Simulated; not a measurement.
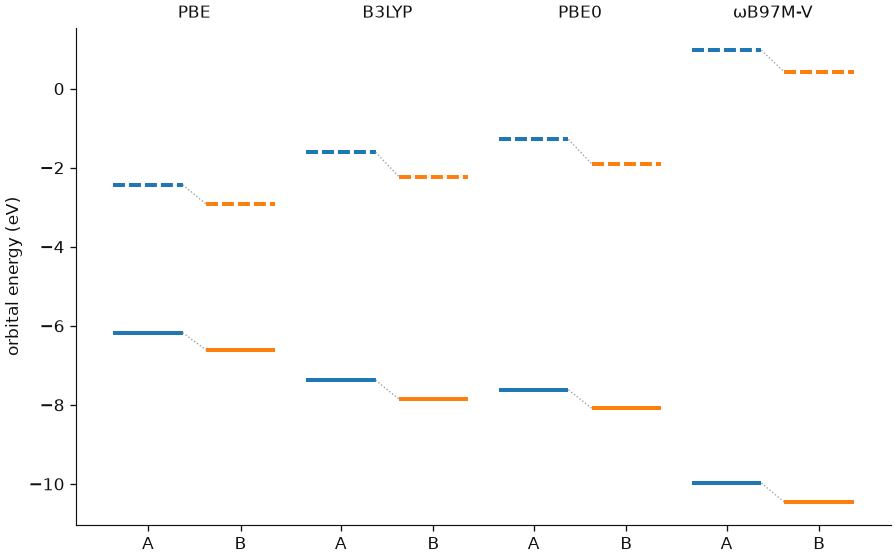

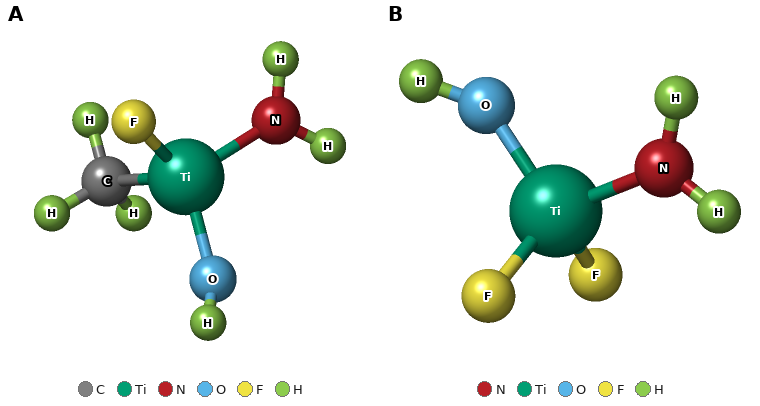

One change: A, CH₆FNOTi (SMILES [CH3][Ti@]([NH2])([OH])[F]), becomes B, TiNH₃OF₂ (SMILES [NH2][Ti]([OH])([F])[F]). CH₃ on Ti is replaced by F. HOMO (solid) and LUMO (dashed) computed in def2-TZVPP at PBE0-D4/def2-TZVP geometries, both minima by their frequencies, gas phase. Empty levels above zero depend strongly on the basis.

### What does the change do to HOMO and LUMO?

PBE: the HOMO falls by 0.43 eV, the LUMO falls by 0.48 eV, and the separation goes from 3.74 to 3.69 eV. B3LYP: the HOMO falls by 0.48 eV, the LUMO falls by 0.61 eV, and the separation goes from 5.77 to 5.63 eV. PBE0: the HOMO falls by 0.47 eV, the LUMO falls by 0.62 eV, and the separation goes from 6.33 to 6.18 eV. ωB97M-V: the HOMO falls by 0.48 eV, the LUMO falls by 0.56 eV, and the separation goes from 10.95 to 10.88 eV.

### Do the functionals agree on the effect?

They agree on the direction for both levels; the HOMO shift lies between −0.48 and −0.43 eV and the LUMO shift between −0.62 and −0.48 eV, while the separations themselves differ by up to 7.2 eV between functionals.
